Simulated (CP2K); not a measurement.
**GFN1-xTB run of Si4H10 (SMILES [SiH3][SiH]([SiH3])[SiH3])**

Aim: the vertical ionisation energy of Si4H10 at GFN1-xTB, from 2 runs. 

The results are computed with CP2K 2026.2.

9 further runs of the same task are left out: 4 that didn't finish, 5 set aside as unsound or not needed.

**1. The system as given**

Si4H10: 14 atoms, total charge 0, spin state singlet. SMILES: `[SiH3][SiH]([SiH3])[SiH3]`. Geometry: relaxed at PBE0-D4/def2-TZVP.

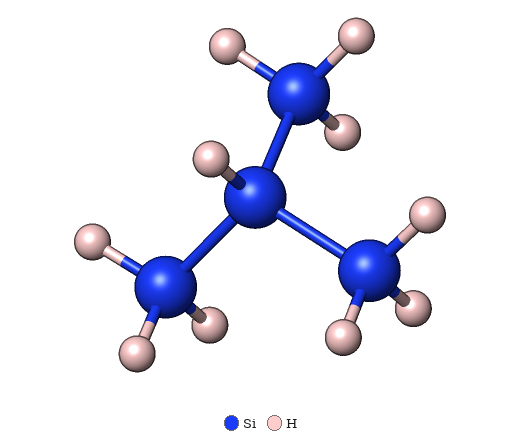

The structure, seen from a chosen angle (silicon blue, hydrogen pink).

**2. A single-point energy at GFN1-xTB**

molecule.xyz

```xyz
14

Si    -1.586600     0.449770    -1.468220
Si    -0.437700    -0.033320     0.509060
Si     1.124000     1.651140     0.941090
Si     0.660040    -2.085920     0.297480
H     -2.588800    -0.607930    -1.768740
H     -2.287510     1.758070    -1.365710
H     -0.615640     0.517850    -2.593590
H     -1.409520    -0.107160     1.639330
H      2.091010     1.722300    -0.187470
H      1.875310     1.366450     2.193260
H      0.452630     2.971990     1.075490
H      1.404530    -2.417500     1.542160
H      1.628750    -2.008150    -0.829180
H     -0.310500    -3.177580     0.015050
```

molecule.inp

```
&GLOBAL
  PROJECT molecule
  RUN_TYPE ENERGY
  PRINT_LEVEL MEDIUM
&END GLOBAL

&FORCE_EVAL
  METHOD QS
  &DFT
    CHARGE 0
    MULTIPLICITY 1
    ! Quickstep
    &QS
      METHOD XTB
      EPS_DEFAULT 1.0E-10
      &XTB
        GFN_TYPE 1
        CHECK_ATOMIC_CHARGES F
      &END XTB
    &END QS
    ! cluster boundary conditions
    &POISSON
      PERIODIC NONE
      POISSON_SOLVER ANALYTIC
    &END POISSON
    ! self-consistent field
    &SCF
      SCF_GUESS ATOMIC
      EPS_SCF 1.0E-07
      MAX_SCF 100
      ADDED_MOS 2
      &DIAGONALIZATION
        ALGORITHM STANDARD
      &END DIAGONALIZATION
      &MIXING
        METHOD DIRECT_P_MIXING
        ALPHA 0.4
      &END MIXING
    &END SCF
    ! extra output
    &PRINT
      &MOMENTS
        PERIODIC F
        REFERENCE COM
        MAX_MOMENT 1
      &END MOMENTS
      &MO ON
        ENERGIES T
        OCCUPATION_NUMBERS T
        NDIGITS 6
        &EACH
          QS_SCF 0
        &END EACH
        ADD_LAST NUMERIC
      &END MO
      &HIRSHFELD OFF
      &END HIRSHFELD
    &END PRINT
  &END DFT
  &SUBSYS
    ! vacuum box
    &CELL
      ABC [angstrom] 16.7 18.1 16.8
      PERIODIC NONE
    &END CELL
    &TOPOLOGY
      COORD_FILE_NAME molecule.xyz
      COORD_FILE_FORMAT XYZ
      &CENTER_COORDINATES
      &END CENTER_COORDINATES
    &END TOPOLOGY
  &END SUBSYS
&END FORCE_EVAL
```

Run with:

```bash
$ OMP_NUM_THREADS=1 cp2k.psmp -i molecule.inp -o molecule.out
```

Standard output:

```text
CP2K| version string:                                       CP2K version 2026.2
 CP2K| Input file name                                              molecule.inp

 GLOBAL| Basis set file name                                           BASIS_SET
 GLOBAL| Potential file name                                           POTENTIAL
 GLOBAL| Coordinate file name                                       molecule.xyz
 GLOBAL| Method name                                                        CP2K
 GLOBAL| Project name                                                   molecule
 GLOBAL| Run type                                                         ENERGY
 GLOBAL| FFT library                                                       FFTW3
 GLOBAL| Diagonalization library                                       ScaLAPACK
 GLOBAL| Global print level                                               MEDIUM
 GLOBAL| Total number of message passing processes                             1
 GLOBAL| Number of threads for this process                                    1
 GLOBAL| CPU model name                     Intel(R) Xeon(R) Processor @ 2.70GHz

 CELL| Volume [angstrom^3]:                                          5078.136000
 CELL| Vector a [angstrom]:      16.700     0.000     0.000   |a| =    16.700000
 CELL| Vector b [angstrom]:       0.000    18.100     0.000   |b| =    18.100000
 CELL| Vector c [angstrom]:       0.000     0.000    16.800   |c| =    16.800000
 CELL| Angle (b,c), alpha [degree]:                                    90.000000
 CELL| Angle (a,c), beta  [degree]:                                    90.000000
 CELL| Angle (a,b), gamma [degree]:                                    90.000000
 CELL| Numerically orthorhombic:                                             YES
 CELL| Periodicity                                                          NONE

 GENERATE|  Preliminary Number of Bonds generated:                             0
 GENERATE|  Achieved consistency in connectivity generation.

 xTB| Parameter file                                             xTB1_parameters
 xTB| Basis expansion STO-NG                                                   6
 xTB| Basis expansion STO-NG for Hydrogen                                      4
 xTB| Repulsive pair potential accuracy                               0.1000E-09
 xTB| Repulsive enhancement factor                                      0.000000
 xTB| Halogen interaction potential                                            T
 xTB| Halogen interaction potential cutoff radius                         20.000
 xTB| Nonbonded interactions                                                   F
 xTB| vdW potential type:                                              DFTD3(BJ)
 xTB| D3 Dispersion: Parameter                                         dftd3.dat
 xTB| Huckel constants ks kp kd                        1.850     2.250     2.000
 xTB| Huckel constants ksp k2sh                                  2.080     2.850
 xTB| Mataga-Nishimoto exponent                                            2.000
 xTB| Repulsion potential exponent                                         1.500
 xTB| Coordination number scaling kcn(s) kcn(p) kc     0.006    -0.003    -0.005
 xTB| Electronegativity scaling                                           -0.007
 xTB| Halogen potential scaling kxr kx2                          1.300     0.440
 xTB| SCC mixer:                                                       AUTO
 xTB| tblite accuracy:                                                 1.000E+00
 xTB| tblite SCC mixer damping:                                            0.400
 xTB| tblite SCC mixer iterations:                                           250
 xTB| tblite SCC mixer memory:                                               250
 xTB| tblite SCC mixer solver:                                         GVD
 xTB| tblite SCC mixer omega0:                                         1.000E-02
 xTB| tblite SCC mixer min weight:                                     1.000E+00
 xTB| tblite SCC mixer max weight:                                     1.000E+05
 xTB| tblite SCC mixer weight factor:                                  1.000E-02

 vdW POTENTIAL|                                                   Pair Potential
 vdW POTENTIAL|          DFT-D3 (Version 3.1)
 vdW POTENTIAL|          Potential Form: S. Grimme et al, JCP 132: 154104 (2010)
 vdW POTENTIAL|          BJ Damping: S. Grimme et al, JCC 32: 1456 (2011)
 vdW POTENTIAL|          Cutoff Radius [Bohr]:                             15.00
 vdW POTENTIAL|          s6 Scaling Factor:                               1.0000
 vdW POTENTIAL|          a1 Damping Factor:                               0.6300
 vdW POTENTIAL|          s8 Scaling Factor:                               2.4000
 vdW POTENTIAL|          a2 Damping Factor:                               5.0000
 vdW POTENTIAL|          Cutoff for CN calculation:                   0.1000E-05

 ATOMIC KIND INFORMATION

  1. Atomic kind: Si                                    Number of atoms:       4

     Orbital Basis Set                                            Silicon_STO-6G

       Number of orbital shell sets:                                           3
       Number of orbital shells:                                               3
       Number of primitive Cartesian functions:                               18
       Number of Cartesian basis functions:                                   10
       Number of spherical basis functions:                                    9
       Norm type:                                                              2

     AE Potential information for                                        Silicon
       Gaussian exponent of the core charge distribution:               1.623245
       Electronic configuration (s p d ...):                       2   2   0   0

  2. Atomic kind: H                                     Number of atoms:      10

     Orbital Basis Set                                           Hydrogen_STO-4G

       Number of orbital shell sets:                                           2
       Number of orbital shells:                                               2
       Number of primitive Cartesian functions:                               16
       Number of Cartesian basis functions:                                    2
       Number of spherical basis functions:                                    2
       Norm type:                                                              2

     AE Potential information for                                       Hydrogen
       Gaussian exponent of the core charge distribution:              12.500000
       Electronic configuration (s p d ...):                       1   0   0   0

 MOLECULE KIND INFORMATION

 All atoms are their own molecule, skipping detailed information

 TOTAL NUMBERS AND MAXIMUM NUMBERS

  Total number of            - Atomic kinds:                                   2
                             - Atoms:                                         14
                             - Shell sets:                                    32
                             - Shells:                                        32
                             - Primitive Cartesian functions:                232
                             - Cartesian basis functions:                     60
                             - Spherical basis functions:                     56

  Maximum angular momentum of the orbital basis functions:                     2

 MODULE QUICKSTEP: ATOMIC COORDINATES IN ANGSTROM

   Atom Kind Element         X             Y             Z       Z(eff)     Mass
      1    1 Si   14      7.012295      9.602565      7.131945   4.0000  28.0855
      2    1 Si   14      8.161195      9.119475      9.109225   4.0000  28.0855
      3    1 Si   14      9.722895     10.803935      9.541255   4.0000  28.0855
      4    1 Si   14      9.258935      7.066875      8.897645   4.0000  28.0855
      5    2 H     1      6.010095      8.544865      6.831425   1.0000   1.0079
      6    2 H     1      6.311385     10.910865      7.234455   1.0000   1.0079
      7    2 H     1      7.983255      9.670645      6.006575   1.0000   1.0079
      8    2 H     1      7.189375      9.045635     10.239495   1.0000   1.0079
      9    2 H     1     10.689905     10.875095      8.412695   1.0000   1.0079
     10    2 H     1     10.474205     10.519245     10.793425   1.0000   1.0079
     11    2 H     1      9.051525     12.124785      9.675655   1.0000   1.0079
     12    2 H     1     10.003425      6.735295     10.142325   1.0000   1.0079
     13    2 H     1     10.227645      7.144645      7.770985   1.0000   1.0079
     14    2 H     1      8.288395      5.975215      8.615215   1.0000   1.0079

 SCF PARAMETERS         Density guess:                                    ATOMIC
                        --------------------------------------------------------
                        max_scf:                                             100
                        max_scf_history:                                       0
                        max_diis:                                              4
                        --------------------------------------------------------
                        eps_scf:                                        1.00E-07
                        eps_scf_history:                                0.00E+00
                        eps_diis:                                       1.00E-01
                        eps_eigval:                                     1.00E-05
                        --------------------------------------------------------
                        level_shift [a.u.]:                             0.000000
                        added MOs                                         2    0
                        --------------------------------------------------------
                        Mixing method:                           DIRECT_P_MIXING
                        --------------------------------------------------------
                        No outer SCF

 PW_GRID| Information for grid number                                          1
 PW_GRID| Cutoff [a.u.]                                                      1.0
 PW_GRID| spherical cutoff:                                                   NO
 PW_GRID|   Bounds   1             -7       7                Points:          15
 PW_GRID|   Bounds   2             -7       7                Points:          15
 PW_GRID|   Bounds   3             -7       7                Points:          15
 PW_GRID| Volume element (a.u.^3)   10.15         Volume (a.u.^3)     34268.9608
 PW_GRID| Grid span                                                    FULLSPACE

 POISSON| Solver                                                        ANALYTIC
 POISSON| Periodicity                                                       NONE

 Extrapolation method: initial_guess

 Number of electrons:                                                         26
 Number of occupied orbitals:                                                 13
 Number of molecular orbitals:                                                15

 Number of orbital functions:                                                 56
 Number of independent orbital functions:                                     56

 SCF WAVEFUNCTION OPTIMIZATION

  Step     Update method      Time    Convergence         Total energy    Change
  ------------------------------------------------------------------------------
     1 P_Mix/Diag. 0.40E+00    0.0     0.22233813       -12.7415717770 -1.27E+01
     2 P_Mix/Diag. 0.40E+00    0.0     0.03629447       -12.7544069214 -1.28E-02
     3 DIIS/Diag.  0.55E-02    0.0     0.00742034       -12.7604678043 -6.06E-03
     4 DIIS/Diag.  0.13E-02    0.0     0.00310007       -12.7693748751 -8.91E-03
     5 DIIS/Diag.  0.10E-02    0.0     0.00158220       -12.7693789362 -4.06E-06
     6 DIIS/Diag.  0.40E-03    0.0     0.00044082       -12.7693820527 -3.12E-06
     7 DIIS/Diag.  0.69E-04    0.0     0.00007508       -12.7693825038 -4.51E-07
     8 DIIS/Diag.  0.12E-04    0.0     0.00002016       -12.7693825118 -8.06E-09
     9 DIIS/Diag.  0.63E-05    0.0     0.00000799       -12.7693825119 -1.30E-10
    10 DIIS/Diag.  0.54E-06    0.0     0.00000076       -12.7693825120 -2.63E-11
    11 DIIS/Diag.  0.43E-07    0.0     0.00000007       -12.7693825120 -9.91E-13

  *** SCF run converged in    11 steps ***

  Core Hamiltonian energy:                                    -12.88087916833816
  Repulsive potential energy:                                   0.10190807932561
  Electronic energy:                                            0.01452344072624
  DFTB3 3rd order energy:                                       0.00122393492201
  Dispersion energy:                                           -0.00615879860346
  Correction for halogen bonding:                               0.00000000000000

  Total energy:                                               -12.76938251196776

 MULLIKEN POPULATION ANALYSIS

  # Atom   Element   Kind        Atomic population                    Net charge
       1     Si         1                 3.798296                      0.201704
       2     Si         1                 4.051965                     -0.051965
       3     Si         1                 3.798292                      0.201708
       4     Si         1                 3.798297                      0.201703
       5     H          2                 1.056663                     -0.056663
       6     H          2                 1.056685                     -0.056685
       7     H          2                 1.058465                     -0.058465
       8     H          2                 1.037714                     -0.037714
       9     H          2                 1.058466                     -0.058466
      10     H          2                 1.056674                     -0.056674
      11     H          2                 1.056669                     -0.056669
      12     H          2                 1.056674                     -0.056674
      13     H          2                 1.058461                     -0.058461
      14     H          2                 1.056678                     -0.056678
 # Total charge                          26.000000                      0.000000

 TB_DIPOLE| Dipole type                                             non-periodic
 TB_DIPOLE| Ref. Point [Bohr]      16.14913375      17.28861456      16.36874330
 TB_DIPOLE| Moment [a.u.]           0.03151902       0.00239272      -0.03664359
 TB_DIPOLE| Moment [Debye]          0.08011336       0.00608168      -0.09313869
 TB_DIPOLE| Derivative [a.u.]       0.00000000       0.00000000       0.00000000

 MO| EIGENVALUES AND OCCUPATION NUMBERS
 MO|
 MO|  Index      Eigenvalue [a.u.]        Eigenvalue [eV]             Occupation
 MO|      1              -0.681936             -18.556414               2.000000
 MO|      2              -0.647804             -17.627649               2.000000
 MO|      3              -0.647803             -17.627619               2.000000
 MO|      4              -0.592504             -16.122860               2.000000
 MO|      5              -0.492683             -13.406593               2.000000
 MO|      6              -0.490273             -13.341006               2.000000
 MO|      7              -0.490261             -13.340678               2.000000
 MO|      8              -0.488642             -13.296622               2.000000
 MO|      9              -0.488629             -13.296258               2.000000
 MO|     10              -0.487790             -13.273452               2.000000
 MO|     11              -0.467347             -12.717159               2.000000
 MO|     12              -0.416053             -11.321370               2.000000
 MO|     13              -0.416051             -11.321311               2.000000
 MO|     14              -0.279276              -7.599476               0.000000
 MO|     15              -0.278049              -7.566105               0.000000
 MO| Sum:                                                              26.000000
 MO| E(Fermi):           -0.416051 a.u.        -11.321311 eV
 MO| Band gap:            0.136775 a.u.          3.721835 eV

 ENERGY| Total FORCE_EVAL ( QS ) energy [hartree]            -12.769382511967756

 MEMORY| Estimated peak process memory [MiB]                                 199

 -------------------------------------------------------------------------------
 ----                             MULTIGRID INFO                            ----
 -------------------------------------------------------------------------------
 total grid count     :          1190              cutoff [a.u.]            1.00

 -------------------------------------------------------------------------------
 -                                                                             -
 -                                T I M I N G                                  -
 -                                                                             -
 -------------------------------------------------------------------------------
 SUBROUTINE                       CALLS  ASD         SELF TIME        TOTAL TIME
                                MAXIMUM       AVERAGE  MAXIMUM  AVERAGE  MAXIMUM
 CP2K                                 1  1.0    0.008    0.008    0.195    0.195
 qs_init_subsys                       1  2.0    0.002    0.002    0.121    0.121
 qs_dispersion_pairpot_init           1  3.0    0.106    0.106    0.106    0.106
 qs_energies                          1  2.0    0.000    0.000    0.062    0.062
 scf_env_do_scf                       1  3.0    0.000    0.000    0.047    0.047
 scf_env_do_scf_inner_loop           11  4.0    0.001    0.001    0.047    0.047
 qs_scf_new_mos                      11  5.0    0.000    0.000    0.040    0.040
 calculate_dm_sparse                 12  6.0    0.000    0.000    0.018    0.018
 cp_dbcsr_plus_fm_fm_t               12  7.0    0.000    0.000    0.018    0.018
 dbcsr_multiply_generic              12  8.0    0.001    0.001    0.013    0.013
 eigensolver                         12  6.0    0.001    0.001    0.012    0.012
 copy_dbcsr_to_fm                    23  6.3    0.000    0.000    0.012    0.012
 cp_fm_syevd                         12  7.0    0.000    0.000    0.010    0.010
 dbcsr_complete_redistribute         47  8.2    0.005    0.005    0.010    0.010
 qs_diis_b_step                      10  6.0    0.000    0.000    0.008    0.008
 -------------------------------------------------------------------------------

 -------------------------------------------------------------------------------
```

It took 1.5 s on 1 thread of Intel Xeon at 2.70GHz, shared host; peak memory 0.19 GiB.

[end of part 1 of 2]
